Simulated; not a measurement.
# SrGe2Mo2: one candidate of a structure search, part 2 of 3

Where does this trial cell of SrGe2Mo2 go when cell and atoms are let free?

DFT PBE, scalar-relativistic, plane waves, PAW. The steps go on from the part before.

## 3. A loose first relaxation

Changes to input.yaml since step 2:

```diff
@@ -24 +24,6 @@
   eigenvalues: true
+relax:
+  adjacent_minimum: "off"
+  f_tol: 0.04
+  max_steps: 70
+  cell: { stress_tol: 0.4 }
```

Started as:

```sh
$ dft run input.yaml --threads 1 --pin off --max-ram 2560MiB --backend cpu --events-out ev --progress --plain --runs-dir out
```

What it wrote:

```text
Warning: RAYON_NUM_THREADS=1 ignored (pool sized by the plan → 1); use --threads N
Engine: dft, x86_64-unknown-linux-gnu
Pseudopotentials: kind: paw
Pseudopotential: Sr, paw, valence charge 10, recommended cutoff 420 eV (normal), Sr.paw
Pseudopotential: Ge, paw, valence charge 14, recommended cutoff 420 eV (normal), Ge.paw
Pseudopotential: Mo, paw, valence charge 14, recommended cutoff 420 eV (normal), Mo.paw
Functional definition: PBE
  parameter kappa = 0.804
  parameter beta = 0.06672455060314922
  exchange = pbe_x(kappa = kappa, mu = beta*pi^2/3)
  correlation = pbe_c(beta = beta)
Crystal: 5 atoms, lattice volume = 114.527 Å³
Basis set: ecut = 420 eV, 2221 PW (Γ), exchange–correlation on 60×60×108 points (8 copies of the dense FFT grid, shifted against one another)
Bands: 40, of which v1, the nominal top of the filled ones, is band 33 counted from 1 (32 counted from 0)
Symmetry: 24 space group operations
Space group: P6/mmm (ITA 191), of the structure as read, at distance tolerance 4.9e-5 Å
k-points: 14 of 72
Non-local potential: Sr, projectors of the file, l = 0: 3, l = 1: 2, l = 2: 2
Non-local potential: Ge, projectors of the file, l = 0: 2, l = 1: 2, l = 2: 3, l = 3: 1
Non-local potential: Mo, projectors of the file, l = 0: 3, l = 1: 2, l = 2: 2, l = 3: 1
PAW form: soft (Blöchl's): semilocal exchange-correlation on the pseudo side does not see the compensation charge
PAW one-centre angular grid: Sr, 110 points (default); XC on 64 Gauss nodes
PAW one-centre angular grid: Ge, 590 points (default); XC on 64 Gauss nodes
PAW one-centre angular grid: Mo, 590 points (default); XC on 64 Gauss nodes
Initial density: superposition of atomic densities (neutral atoms: chi_scale 0, normalization atom), corrected by the library's trained network
Initial wavefunctions: pseudopotential atomic-orbital guess
Functional: x = pbe(κ = 0.804, μ = 0.2195149727645171), c = pbe(β = 0.06672455060314922)
SCF iter   1: F=—  HF=-22039.410216 eV  |F-HF|=—  |Δ(HF+E_count)|=         —  Δρ=1.39e-2  dr2=1.06e0  ethr=1.77e-3  ⟨swp⟩=7.5  Hψ=2411  notcnv=0
preconditioner: auto → Kerker (q_TF=auto, 2.489 Å⁻¹)  [metal: Δε(μ)=0.023 eV  Ē_g=8.207 eV  σ=0.100 eV  W_gap=0.13  n_scr=36 (ndim 8)  ℏωp=18.4 eV  f_vac=0.000  D(μ)=5.57/eV (n_scr^D=36)]
SCF iter   2: F=—  HF=-22039.328145 eV  |F-HF|=—  |Δ(HF+E_count)|=   8.21e-2  Δρ=8.55e-3  dr2=4.11e-1  ethr=1.60e-3  ⟨swp⟩=1.1  Hψ=673  notcnv=0
SCF iter   3: F=—  HF=-22039.273551 eV  |F-HF|=—  |Δ(HF+E_count)|=   5.46e-2  Δρ=2.88e-3  dr2=4.60e-2  ethr=6.23e-4  ⟨swp⟩=2.1  Hψ=736  notcnv=0  defer=3
SCF iter   4: F=—  HF=-22039.266917 eV  |F-HF|=—  |Δ(HF+E_count)|=   6.63e-3  Δρ=1.31e-3  dr2=6.44e-3  ethr=6.96e-5  ⟨swp⟩=2.0  Hψ=812  notcnv=0  defer=15
SCF iter   5: F=—  HF=-22039.265674 eV  |F-HF|=—  |Δ(HF+E_count)|=   1.24e-3  Δρ=6.20e-4  dr2=8.52e-4  ethr=9.75e-6  ⟨swp⟩=2.0  Hψ=871  notcnv=0  defer=15
SCF iter   6: F=—  HF=-22039.265393 eV  |F-HF|=—  |Δ(HF+E_count)|=   2.82e-4  Δρ=2.97e-4  dr2=1.62e-4  ethr=1.29e-6  ⟨swp⟩=2.0  Hψ=868  notcnv=0  defer=15
SCF iter   7: F=—  HF=-22039.265392 eV  |F-HF|=—  |Δ(HF+E_count)|=   4.35e-7  Δρ=9.58e-5  dr2=1.93e-5  ethr=2.45e-7  ⟨swp⟩=2.3  Hψ=741  notcnv=0  defer=15
SCF iter   8: F=—  HF=-22039.265467 eV  |F-HF|=—  |Δ(HF+E_count)|=   7.46e-5  Δρ=3.65e-5  dr2=2.30e-6  ethr=2.92e-8  ⟨swp⟩=2.0  Hψ=729  notcnv=0  defer=15
SCF iter   9: F=—  HF=-22039.265467 eV  |F-HF|=—  |Δ(HF+E_count)|=   2.32e-8  Δρ=1.02e-5  dr2=1.92e-7  ethr=3.49e-9  ⟨swp⟩=2.6  Hψ=817  notcnv=0  defer=15
SCF iter  10: F=-22039.265467 eV  HF=-22039.265467 eV  |F-HF|=4.66e-10  |Δ(HF+E_count)|=   3.82e-8  Δρ=3.08e-6  dr2=1.73e-8  ethr=1.52e-10  ⟨swp⟩=10.2  Hψ=2263  notcnv=0
SCF 1 converged in 10 iterations: F = -22039.265467 eV  dr2 = 1.73e-8
relax step   1: F+E_penalty+E_count = -22039.26546668 eV  Δ(F+E_penalty+E_count) = +0.000e0 eV  max|allowed force component| = 3.846e0 eV/Å  Δτ_max = 0.0000 Å  P = +4.873 GPa  Ω = 114.527 Å³  (10 SCF iters, dr2 threshold 1.00e-7 eV, accepted)
Crystal: 5 atoms, lattice volume = 117.790 Å³
Basis set: ecut = 420 eV, 2289 PW (Γ), exchange–correlation on 60×60×108 points (8 copies of the dense FFT grid, shifted against one another)
Initial density: handed on by an earlier stage of this run
Initial wavefunctions: those handed on with the density
iter 1 solved again at ethr=1.00e-3 eV; its pass at ethr=3.10e-3 eV (dr2=6.60e-1 eV) is discarded
SCF iter   1: F=—  HF=-22040.400631 eV  |F-HF|=—  |Δ(HF+E_count)|=         —  Δρ=1.56e-2  dr2=6.58e-1  ethr=1.00e-3  ⟨swp⟩=1.0  Hψ=3016  notcnv=0
preconditioner: auto → LDOS  [metal: Δε(μ)=0.034 eV  Ē_g=8.227 eV  σ=0.100 eV  W_gap=0.19  n_scr=36 (ndim 8)  ℏωp=18.1 eV  f_vac=0.013  D(μ)=5.14/eV (n_scr^D=36)  β→1.0]
SCF iter   2: F=—  HF=-22040.298784 eV  |F-HF|=—  |Δ(HF+E_count)|=   1.02e-1  Δρ=7.23e-3  dr2=6.61e-2  ethr=9.97e-4  ⟨swp⟩=3.0  Hψ=856  notcnv=0  defer=1
preconditioner: auto → Kerker (q_TF=auto, 2.477 Å⁻¹)  [metal: Δε(μ)=0.044 eV  Ē_g=8.159 eV  σ=0.100 eV  W_gap=0.23  n_scr=36 (ndim 8)  ℏωp=18.1 eV  f_vac=0.008  D(μ)=5.71/eV (n_scr^D=36)  β→0.5]
SCF iter   3: F=—  HF=-22040.288643 eV  |F-HF|=—  |Δ(HF+E_count)|=   1.01e-2  Δρ=2.83e-3  dr2=1.09e-2  ethr=1.00e-4  ⟨swp⟩=2.0  Hψ=829  notcnv=0  defer=1
SCF iter   4: F=—  HF=-22040.288002 eV  |F-HF|=—  |Δ(HF+E_count)|=   6.41e-4  Δρ=1.37e-3  dr2=3.08e-3  ethr=1.65e-5  ⟨swp⟩=2.6  Hψ=840  notcnv=0  defer=1
SCF iter   5: F=—  HF=-22040.287943 eV  |F-HF|=—  |Δ(HF+E_count)|=   5.90e-5  Δρ=5.66e-4  dr2=5.61e-4  ethr=4.66e-6  ⟨swp⟩=2.0  Hψ=876  notcnv=0  defer=1
SCF iter   6: F=—  HF=-22040.287747 eV  |F-HF|=—  |Δ(HF+E_count)|=   1.96e-4  Δρ=1.87e-4  dr2=1.03e-4  ethr=8.50e-7  ⟨swp⟩=2.0  Hψ=879  notcnv=0  defer=1
SCF iter   7: F=—  HF=-22040.287779 eV  |F-HF|=—  |Δ(HF+E_count)|=   3.18e-5  Δρ=6.55e-5  dr2=6.56e-6  ethr=1.56e-7  ⟨swp⟩=2.0  Hψ=724  notcnv=0  defer=1
SCF iter   8: F=—  HF=-22040.287782 eV  |F-HF|=—  |Δ(HF+E_count)|=   2.77e-6  Δρ=1.78e-5  dr2=1.28e-6  ethr=9.94e-9  ⟨swp⟩=2.0  Hψ=739  notcnv=0  defer=1
SCF iter   9: F=-22040.287782 eV  HF=-22040.287782 eV  |F-HF|=1.90e-8  |Δ(HF+E_count)|=   3.53e-8  Δρ=6.01e-6  dr2=8.02e-8  ethr=7.58e-10  ⟨swp⟩=9.7  Hψ=2184  notcnv=0
SCF 2 converged in 9 iterations: F = -22040.287782 eV  dr2 = 8.02e-8
relax step   2: F+E_penalty+E_count = -22040.28778165 eV  Δ(F+E_penalty+E_count) = -1.022e0 eV  max|allowed force component| = 7.946e-1 eV/Å  Δτ_max = 0.1985 Å  P = +7.468 GPa  Ω = 117.790 Å³  energy of the carried Pulay correction = -5.166e-4 eV  (9 SCF iters, dr2 threshold 5.00e-7 eV, accepted)
Crystal: 5 atoms, lattice volume = 128.452 Å³
Basis set: ecut = 420 eV, 2469 PW (Γ), exchange–correlation on 60×60×108 points (8 copies of the dense FFT grid, shifted against one another)
iter 1 solved again at ethr=2.51e-4 eV; its pass at ethr=3.10e-3 eV (dr2=1.65e-1 eV) is discarded
SCF iter   1: F=—  HF=-22040.840133 eV  |F-HF|=—  |Δ(HF+E_count)|=         —  Δρ=7.76e-3  dr2=1.67e-1  ethr=2.51e-4  ⟨swp⟩=1.3  Hψ=2640  notcnv=0
preconditioner: auto → Kerker (q_TF=auto, 2.442 Å⁻¹)  [metal: Δε(μ)=0.047 eV  Ē_g=5.003 eV  σ=0.100 eV  W_gap=0.26  n_scr=36 (ndim 8)  ℏωp=15.4 eV  f_vac=0.005  D(μ)=7.45/eV (n_scr^D=68)]
SCF iter   2: F=—  HF=-22040.821950 eV  |F-HF|=—  |Δ(HF+E_count)|=   1.82e-2  Δρ=4.41e-3  dr2=7.01e-2  ethr=2.51e-4  ⟨swp⟩=1.0  Hψ=560  notcnv=0
SCF iter   3: F=—  HF=-22040.809175 eV  |F-HF|=—  |Δ(HF+E_count)|=   1.28e-2  Δρ=9.02e-4  dr2=4.61e-3  ethr=1.06e-4  ⟨swp⟩=2.1  Hψ=660  notcnv=0
SCF iter   4: F=—  HF=-22040.808618 eV  |F-HF|=—  |Δ(HF+E_count)|=   5.57e-4  Δρ=4.39e-4  dr2=3.02e-4  ethr=6.98e-6  ⟨swp⟩=2.0  Hψ=905  notcnv=0
SCF iter   5: F=—  HF=-22040.808547 eV  |F-HF|=—  |Δ(HF+E_count)|=   7.07e-5  Δρ=2.24e-4  dr2=6.92e-5  ethr=4.58e-7  ⟨swp⟩=2.0  Hψ=906  notcnv=0
SCF iter   6: F=—  HF=-22040.808546 eV  |F-HF|=—  |Δ(HF+E_count)|=   7.92e-7  Δρ=6.69e-5  dr2=1.18e-5  ethr=1.05e-7  ⟨swp⟩=2.0  Hψ=899  notcnv=0
SCF iter   7: F=—  HF=-22040.808548 eV  |F-HF|=—  |Δ(HF+E_count)|=   1.82e-6  Δρ=1.87e-5  dr2=1.92e-6  ethr=1.78e-8  ⟨swp⟩=2.0  Hψ=744  notcnv=0
SCF iter   8: F=-22040.808548 eV  HF=-22040.808548 eV  |F-HF|=9.00e-8  |Δ(HF+E_count)|=   4.33e-8  Δρ=5.05e-6  dr2=1.36e-7  ethr=7.58e-10  ⟨swp⟩=7.4  Hψ=2491  notcnv=0
SCF 3 converged in 8 iterations: F = -22040.808548 eV  dr2 = 1.36e-7
relax step   3: F+E_penalty+E_count = -22040.80854795 eV  Δ(F+E_penalty+E_count) = -5.208e-1 eV  max|allowed force component| = 8.890e-1 eV/Å  Δτ_max = 0.0780 Å  P = +2.686 GPa  Ω = 128.452 Å³  energy of the carried Pulay correction = -2.108e-3 eV  (8 SCF iters, dr2 threshold 5.00e-7 eV, accepted)
[... from here on, the SCF cycles and remarks between the steps are left out ...]
relax step   4: F+E_penalty+E_count = -22041.24025187 eV  Δ(F+E_penalty+E_count) = -4.317e-1 eV  max|allowed force component| = 7.274e-1 eV/Å  Δτ_max = 0.1464 Å  P = +2.858 GPa  Ω = 139.986 Å³  energy of the carried Pulay correction = -3.681e-3 eV  (8 SCF iters, dr2 threshold 5.00e-7 eV, accepted)
relax step   5: F+E_penalty+E_count = -22040.08086563 eV  Δ(F+E_penalty+E_count) = +1.159e0 eV  max|allowed force component| = 1.253e1 eV/Å  Δτ_max = 0.1957 Å  P = +10.834 GPa  Ω = 155.453 Å³  energy of the carried Pulay correction = -5.582e-3 eV  (9 SCF iters, dr2 threshold 5.00e-7 eV, rejected (line search))
relax step   6: F+E_penalty+E_count = -22041.38771327 eV  Δ(F+E_penalty+E_count) = -1.475e-1 eV  max|allowed force component| = 8.819e-1 eV/Å  Δτ_max = 0.0338 Å  P = +0.088 GPa  Ω = 149.267 Å³  energy of the carried Pulay correction = -4.848e-3 eV  (11 SCF iters, accepted)
relax step   7: F+E_penalty+E_count = -22041.44565582 eV  Δ(F+E_penalty+E_count) = -5.794e-2 eV  max|allowed force component| = 6.827e-1 eV/Å  Δτ_max = 0.0293 Å  P = -0.131 GPa  Ω = 154.431 Å³  energy of the carried Pulay correction = -5.463e-3 eV  (7 SCF iters, dr2 threshold 5.00e-7 eV, accepted)
relax step   8: F+E_penalty+E_count = -22041.28589110 eV  Δ(F+E_penalty+E_count) = +1.598e-1 eV  max|allowed force component| = 2.721e0 eV/Å  Δτ_max = 0.0670 Å  P = -0.294 GPa  Ω = 165.995 Å³  energy of the carried Pulay correction = -6.761e-3 eV  (7 SCF iters, dr2 threshold 5.00e-7 eV, rejected (line search))
relax step   9: F+E_penalty+E_count = -22041.47071486 eV  Δ(F+E_penalty+E_count) = -2.506e-2 eV  max|allowed force component| = 4.400e-1 eV/Å  Δτ_max = 0.0105 Å  P = -0.074 GPa  Ω = 156.081 Å³  energy of the carried Pulay correction = -5.655e-3 eV  (10 SCF iters, accepted)
relax step  10: F+E_penalty+E_count = -22041.47535510 eV  Δ(F+E_penalty+E_count) = -4.640e-3 eV  max|allowed force component| = 2.684e-1 eV/Å  Δτ_max = 0.0094 Å  P = -0.320 GPa  Ω = 158.199 Å³  energy of the carried Pulay correction = -5.898e-3 eV  (7 SCF iters, dr2 threshold 5.00e-7 eV, accepted)
relax step  11: F+E_penalty+E_count = -22041.47989078 eV  Δ(F+E_penalty+E_count) = -4.536e-3 eV  max|allowed force component| = 5.035e-2 eV/Å  Δτ_max = 0.0050 Å  P = +0.032 GPa  Ω = 156.608 Å³  energy of the carried Pulay correction = -5.716e-3 eV  (5 SCF iters, dr2 threshold 5.00e-7 eV, accepted)
relax step  12: F+E_penalty+E_count = -22041.48007782 eV  Δ(F+E_penalty+E_count) = -1.870e-4 eV  max|allowed force component| = 4.217e-3 eV/Å  Δτ_max = 0.0003 Å  P = +0.006 GPa  Ω = 156.738 Å³  energy of the carried Pulay correction = -5.731e-3 eV  (5 SCF iters, dr2 threshold 1.58e-7 eV, accepted)
relax step  13: F+E_penalty+E_count = -22041.52096102 eV  Δ(F+E_penalty+E_count) = -4.088e-2 eV  max|allowed force component| = 5.976e-3 eV/Å  Δτ_max = 0.0000 Å  P = +0.536 GPa  Ω = 156.738 Å³  stress off target by 6.67e-1 GPa  SCF on the basis re-selected at this cell (its energy is not comparable with the rows above)  (9 SCF iters)
relax step  14: F+E_penalty+E_count = -22041.52558575 eV  Δ(F+E_penalty+E_count) = -4.625e-3 eV  max|allowed force component| = 1.206e-1 eV/Å  Δτ_max = 0.0065 Å  P = -0.034 GPa  Ω = 159.080 Å³  energy of the carried Pulay correction = -2.746e-4 eV  (5 SCF iters, dr2 threshold 5.00e-7 eV, accepted)
relax step  15: F+E_penalty+E_count = -22041.52654642 eV  Δ(F+E_penalty+E_count) = -9.607e-4 eV  max|allowed force component| = 2.359e-2 eV/Å  Δτ_max = 0.0075 Å  P = +0.013 GPa  Ω = 159.979 Å³  energy of the carried Pulay correction = -3.987e-4 eV  (5 SCF iters, dr2 threshold 5.00e-7 eV, accepted)
iter 1 solved again at ethr=6.44e-6 eV; its pass at ethr=3.10e-3 eV (dr2=4.25e-3 eV) is discarded
SCF iter   1: F=—  HF=-22041.518207 eV  |F-HF|=—  |Δ(HF+E_count)|=         —  Δρ=4.94e-4  dr2=6.77e-5  ethr=6.44e-6  ⟨swp⟩=3.0  Hψ=3684  notcnv=0
eigensolver tolerance schedule: the retry pair's looser diagonalisation over-reported the residual by 61.78 of it (diagonalisation noise at 0.15 of the residual, at the tolerance the schedule requests for it); recorded, not acted on — ethr = c·dr2/N_el stays at c = 1.0e-1
preconditioner: auto → LDOS  [metal: Δε(μ)=0.084 eV  Ē_g=4.742 eV  σ=0.100 eV  W_gap=0.43  n_scr=36 (ndim 8)  ℏωp=13.8 eV  f_vac=0.034  D(μ)=3.59/eV (n_scr^D=22)  β→1.0]
SCF iter   2: F=—  HF=-22041.526925 eV  |F-HF|=—  |Δ(HF+E_count)|=   8.72e-3  Δρ=6.84e-5  dr2=5.74e-5  ethr=1.03e-7  ⟨swp⟩=2.4  Hψ=865  notcnv=0
SCF iter   3: F=—  HF=-22041.526890 eV  |F-HF|=—  |Δ(HF+E_count)|=   3.44e-5  Δρ=4.42e-5  dr2=8.98e-6  ethr=8.70e-8  ⟨swp⟩=1.4  Hψ=573  notcnv=0
SCF iter   4: F=—  HF=-22041.526926 eV  |F-HF|=—  |Δ(HF+E_count)|=   3.59e-5  Δρ=1.79e-5  dr2=2.69e-6  ethr=1.36e-8  ⟨swp⟩=1.6  Hψ=724  notcnv=0
SCF iter   5: F=—  HF=-22041.526921 eV  |F-HF|=—  |Δ(HF+E_count)|=   4.82e-6  Δρ=2.71e-6  dr2=8.24e-8  ethr=4.08e-9  ⟨swp⟩=2.0  Hψ=839  notcnv=0
SCF iter   6: F=—  HF=-22041.526921 eV  |F-HF|=—  |Δ(HF+E_count)|=   1.13e-8  Δρ=1.33e-6  dr2=5.47e-9  ethr=1.25e-10  ⟨swp⟩=2.0  Hψ=681  notcnv=0
SCF iter   7: F=-22041.526921 eV  HF=-22041.526921 eV  |F-HF|=1.80e-9  |Δ(HF+E_count)|=  1.86e-10  Δρ=6.99e-7  dr2=2.92e-9  ethr=4.85e-12  ⟨swp⟩=5.5  Hψ=2061  notcnv=0
SCF 16 converged in 7 iterations: F = -22041.526921 eV  dr2 = 2.92e-9
relax step  16: F+E_penalty+E_count = -22041.52692149 eV  Δ(F+E_penalty+E_count) = -3.751e-4 eV  max|allowed force component| = 2.338e-2 eV/Å  Δτ_max = 0.0000 Å  P = +0.008 GPa  Ω = 159.979 Å³  stress off target by 7.54e-2 GPa  SCF on the basis re-selected at this cell (its energy is not comparable with the rows above)  (7 SCF iters)
basis re-selected at this cell: Δ(F+E_penalty+E_count) = -3.751e-4 eV, ΔP = -0.004 GPa vs the last step (what re-selecting the basis moved, of the pressure what is left beyond the Pulay correction that the steps carried, after the strain that the cell walked since its last selection, with what the two solves' SCF thresholds leave and, on support functions, any second-order correction that the steps lacked; it is no measure of the basis error at this ecutwfc). This SCF's stress stands 7.54e-2 GPa from its target on what of the cell is left free (relax.cell.stress_tol is 4.00e-1 GPa) and its largest allowed force component is 2.34e-2 eV/Å (relax.f_tol is 4.00e-2 eV/Å): within both
SCF converged after 7 iterations
Free energy (F): -22041.526921 eV
Harris-Foulkes:  -22041.526921 eV  (|F-HF|=1.80e-9)
Internal energy: -22041.509225 eV  (E = F + TS)
E sigma→0 (E₀):  -22041.518073 eV
Entropy (-TS):   -0.017696 eV (-3.539 meV/atom)
Fermi energy:    7.881488 eV
--- Per-component energies (eV) ---
  E_band       = -908.408401
  E_kinetic    = 1348.464687
  E_local      = -14178.925503  (includes V_loc(G=0)·N_el)
  E_nonlocal   = 1333.170609
  E_hartree    = 6143.115472
  E_xc         = -685.848896
  E_vxc        = -741.733925  (∫ρ·V_xc dr)
  E_paw        = -13138.607976  (= ΣΔE_a)
  E_vpaw       = -955.621473  (= ΣTr[D̂ρ^β])
  E_aug_tail   = 0.000701  (compensation charges beyond the density's cutoff)
  E_ewald      = -2862.878319
  E_smearing   = -0.017696  (= −TS)
  E_closure    = 0.000000  (closes the sum)
  Σ components = -22041.526921   (vs F -22041.526921, Δ=0.00e0)
--- Forces (eV/Å), atoms counted from 1 ---
  atom   1  Sr     0.00000000    -0.00000000     0.00000000
  atom   2  Ge     0.00000000     0.00000000     0.00000000
  atom   3  Ge     0.00000000    -0.00000000    -0.00000000
  atom   4  Mo     0.00000000     0.00000000    -0.02338351
  atom   5  Mo    -0.00000000    -0.00000000     0.02338351
  max |Σ_I F_I| component: 7.40e-17 eV/Å
--- Stress (GPa, compression-positive) ---
       -0.025288      -0.000000      -0.000000
       -0.000000      -0.025288      -0.000000
       -0.000000      -0.000000       0.075403
  P = ⅓ Tr σ = 0.0083 GPa (0.083 kbar)
--- Band table (eV; the first three rows and the last of 14) ---
  k-point 0: bands = ["-53.6438", "-52.8831", "-29.3570", "-29.1126", "-27.5576", "-27.5576", "-27.0218", "-27.0218", "-26.0068", "-16.7721", "-16.7721", "-16.7384", "-16.7206", "-16.7206", "-16.6984", "-16.6984", "-16.6504", "-16.6504", "-16.6174", "-11.1016", "-11.0465", "-11.0465", "-3.7335", "3.2362", "3.2362", "3.6055", "3.8879", "4.1124", "4.1124", "4.5283", "5.9685", "7.5503", "7.5503", "8.3738", "8.8900", "9.2666", "9.2666", "10.1657", "10.1657", "10.3667"]
  k-point 1: bands = ["-53.6438", "-52.8831", "-29.3535", "-29.1167", "-27.5576", "-27.5576", "-27.0219", "-27.0219", "-26.0061", "-16.7722", "-16.7722", "-16.7384", "-16.7206", "-16.7206", "-16.6984", "-16.6984", "-16.6504", "-16.6504", "-16.6174", "-11.1036", "-11.0465", "-11.0465", "-3.7320", "3.2367", "3.2367", "3.4594", "3.8880", "4.1046", "4.1046", "5.0646", "5.9031", "7.5396", "7.5396", "7.9022", "8.3554", "9.5900", "9.5900", "9.9989", "9.9989", "10.2147"]
  k-point 2: bands = ["-53.6438", "-52.8831", "-29.3568", "-29.1118", "-27.5595", "-27.5579", "-27.0229", "-27.0222", "-26.0068", "-16.7893", "-16.7864", "-16.7442", "-16.7211", "-16.7163", "-16.6809", "-16.6775", "-16.6551", "-16.6495", "-16.6188", "-11.0994", "-11.0642", "-11.0509", "-3.4837", "1.5507", "3.0926", "3.9064", "4.0870", "4.4505", "4.6325", "5.9403", "6.2616", "7.1258", "7.6849", "8.3807", "8.3973", "9.1409", "9.2020", "9.2109", "9.2722", "9.7442"]
  k-point 13: bands = ["-53.6436", "-52.8830", "-29.3524", "-29.1129", "-27.5626", "-27.5626", "-27.0250", "-27.0250", "-26.0059", "-16.8503", "-16.7759", "-16.7759", "-16.7296", "-16.6847", "-16.6847", "-16.6433", "-16.6390", "-16.6390", "-16.6184", "-11.0958", "-11.0958", "-11.0935", "-1.4807", "-1.4807", "2.4009", "4.5402", "4.5402", "5.1562", "5.8760", "5.8760", "6.7386", "6.7386", "7.5277", "8.3593", "8.3593", "8.6990", "9.4233", "9.4233", "9.6628", "9.6628"]
--- Relaxed structure (14 steps of the walk, 12 accepted, 2 SCFs on fresh bases) ---
  F+E_penalty+E_count = -22041.52692149 eV   max|allowed force component| = 2.338e-2 eV/Å   (the final SCF, on the basis selected at the relaxed cell)
  cell:  # Å, volume = 159.9785 Å³
    - [4.560865039523118, 2.727592571875767e-34, 0.0]
    - [-2.280432519761559, 3.949824987459338, 0.0]
    - [0.0, 0.0, 8.880484615361773]
  atoms:
    - { symbol: Sr, position: [1.4114495736342051e-34, 1.7873861347199606e-34, -9.828586407622885e-19] }
    - { symbol: Ge, position: [0.6666666666666667, 0.33333333333333337, 0.5000000000000001] }
    - { symbol: Ge, position: [0.33333333333333337, 0.6666666666666667, 0.5000000000000001] }
    - { symbol: Mo, position: [-7.611171952691669e-36, -2.5822789634773394e-36, 0.381770507837533] }
    - { symbol: Mo, position: [-2.1883279788259e-34, -6.77006180424709e-35, 0.6182294921624671] }
```

Wall time 45 s (1 thread of Intel Xeon 6975P-C (Granite Rapids), shared host); peak memory 0.52 GiB.

Relaxation path:

| step | energy from step 1 (eV/cell) | largest force component (eV/Å) | pressure (GPa) | volume (Å³) |
| --- | --- | --- | --- | --- |
| 1 | 0.0000 | 3.8463 | 4.87 | 114.53 |
| 2 | -1.0223 | 0.7946 | 7.47 | 117.79 |
| 3 | -1.5431 | 0.8890 | 2.69 | 128.45 |
| 4 | -1.9748 | 0.7274 | 2.86 | 139.99 |
| 5 | -0.8154 | 12.5270 | 10.83 | 155.45 |
| 6 | -2.1222 | 0.8819 | 0.09 | 149.27 |
| 7 | -2.1802 | 0.6827 | -0.13 | 154.43 |
| 8 | -2.0204 | 2.7206 | -0.29 | 165.99 |
| 9 | -2.2052 | 0.4400 | -0.07 | 156.08 |
| 10 | -2.2099 | 0.2684 | -0.32 | 158.20 |
| 11 | -2.2144 | 0.0503 | 0.03 | 156.61 |
| 12 | -2.2146 | 0.0042 | 0.01 | 156.74 |
| 13 | -2.2555 | 0.0060 | 0.54 | 156.74 |
| 14 | -2.2601 | 0.1206 | -0.03 | 159.08 |
| 15 | -2.2611 | 0.0236 | 0.01 | 159.98 |
| 16 | -2.2615 | 0.0234 | 0.01 | 159.98 |

Step 1 is the start. Steps 13, 16 each repeat the geometry before them on a plane-wave basis chosen anew, so the energy can jump there without any move. Steps 5, 8 were tried and not accepted.

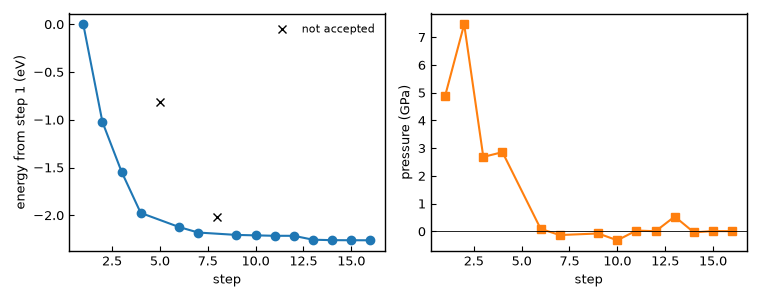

Energy and pressure along the relaxation.

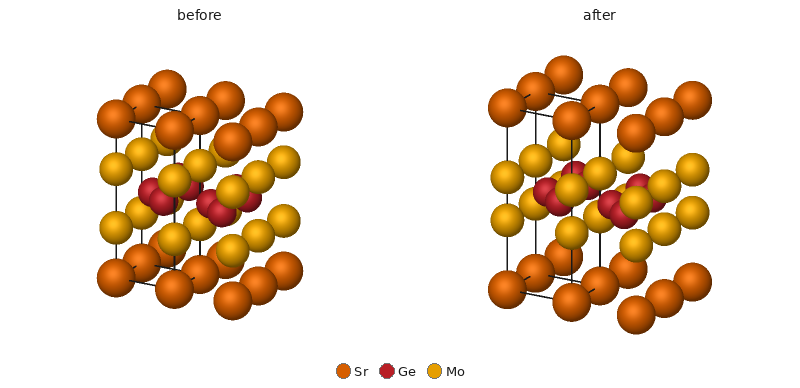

The structure before (left) and after (right) the relaxation, drawn at the same scale.

|  | before | after | change |
| --- | --- | --- | --- |
| a (Å) | 4.127 | 4.561 | +10.5 % |
| b (Å) | 4.127 | 4.561 | +10.5 % |
| c (Å) | 7.766 | 8.880 | +14.4 % |
| volume (Å³/atom) | 22.91 | 32.00 | +39.7 % |
| shortest distance (Å) | 2.382 | 2.100 | -11.9 % |
| space group (0.01 Å) | P6/mmm | P6/mmm | same |

Forces and stress were held to the start's 24 operations: a distortion of lower symmetry was not tested.

(Continued in part 3 of 3.)
